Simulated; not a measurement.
SnGeH$_{6}$

```xyz
24
Lattice="6.4408 0.0000 0.0000 -3.2204 5.5779 0.0000 0.0000 0.0000 6.2953" Properties=species:S:1:pos:R:3 pbc="T T T"
Sn    0.0000    3.7186    1.0492
Sn    0.0000    0.0000    3.1477
Sn    3.2204    1.8593    5.2461
Ge    0.0000    0.0000    0.0000
Ge    3.2204    1.8593    2.0984
Ge    0.0000    3.7186    4.1969
H     2.0306    4.8909    0.9630
H     2.0305    1.1724    3.0614
H    -1.1898    3.0316    5.1598
H    -2.0305    4.8909    0.9630
H     4.4102    1.1724    3.0614
H     1.1898    3.0316    5.1598
H     0.0000    1.3739    0.9630
H     3.2204    3.2332    3.0614
H     0.0000    5.0925    5.1598
H     4.4102    2.5463    1.1355
H     1.1899    4.4055    3.2339
H     1.1898    0.6870    5.3323
H     2.0306    2.5463    1.1355
H    -1.1898    4.4055    3.2339
H     5.2509    0.6870    5.3323
H     3.2204    0.4854    1.1355
H     0.0000    2.3447    3.2339
H     3.2204    4.2040    5.3323
```

Space group R-3m; a cell that goes back to a database of computed crystals (as listed there, or changed since), not necessarily the ambient phase; started from the LaAlH6-166 prototype, which need not be the ambient phase.

The calculation used DFT, r2SCAN+rVV10, plane waves, PAW.

What will maps of the valence pseudo-density and electron localisation function show?

Answer. Ge–H (1.68 Å): the density is about 0.76 e/Å³ at the midpoint; the ELF climbs to about 1 towards the hydrogen.
Sn–H (2.35 Å): ρ at the midpoint is about 0.29 e/Å³; the ELF climbs to about 1 towards the hydrogen.
Sn–H (2.58 Å): ρ at the midpoint is about 0.19 e/Å³; the ELF climbs to about 1 towards the hydrogen.

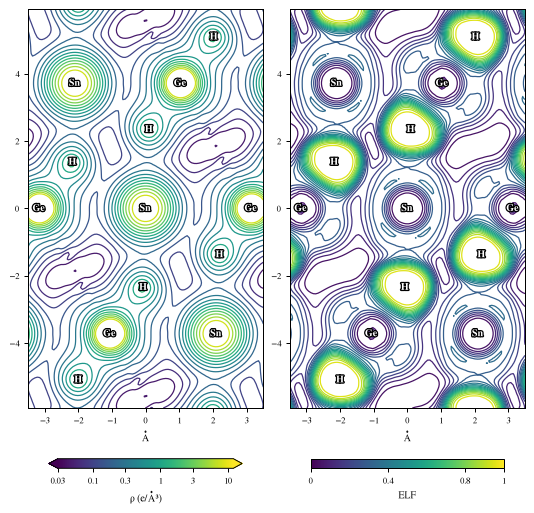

Computed valence pseudo-density and electron localisation function on the (110) plane of the conventional cell, in this order. 

The density is the valence pseudo-density of a PAW calculation; it isn't the true density close to the nuclei.

Run time: the r2SCAN+rVV10 single point behind this (8 atoms in its input) took 12 s (wall time) on 4 threads of Intel Xeon Platinum 8259CL (Skylake/Cascade Lake), with a peak memory of 0.73 GiB. The command was `dft run input.yaml --threads 4 --pin off --max-ram 4608MiB --backend cpu --events-out ev --progress --plain --runs-dir out`. The host was shared with other jobs. The program was a development build.
